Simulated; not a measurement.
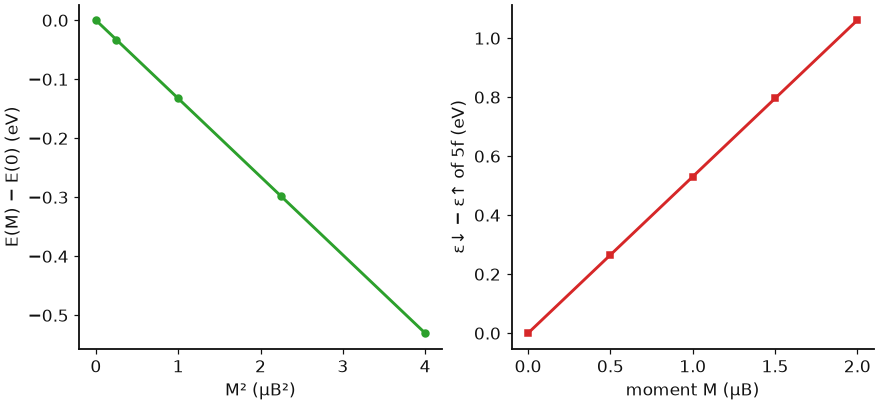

For Fm in [Rn] 5f12 7s2, the spin moment of the 5f shell is fixed at a series of values. The calculation used the in-house radial solver at this level: scalar-relativistic Kohn-Sham, LDA (Slater exchange, Perdew-Wang correlation), spin-polarised, spherical densities, finite nucleus. The plot shows the energy and the exchange splitting.

What is the spin-polarisation energy, and which exchange integral follows?

Answer. The energy falls with the moment, to −0.530 eV at M = 2 μB, the largest moment run, in line with Hund's first rule (at fractional spins the functional's fractional-spin error adds to the fall). A fit E = −I M²/4 gives an exchange integral I of about 0.53 eV, and the exchange splitting grows nearly in proportion to M, to 1.06 eV (0.53 eV per μB).

Timing: 5 timed runs behind this needed 0.28 to 0.38 s of wall time each (median 0.34 s), on one thread (processor not recorded).
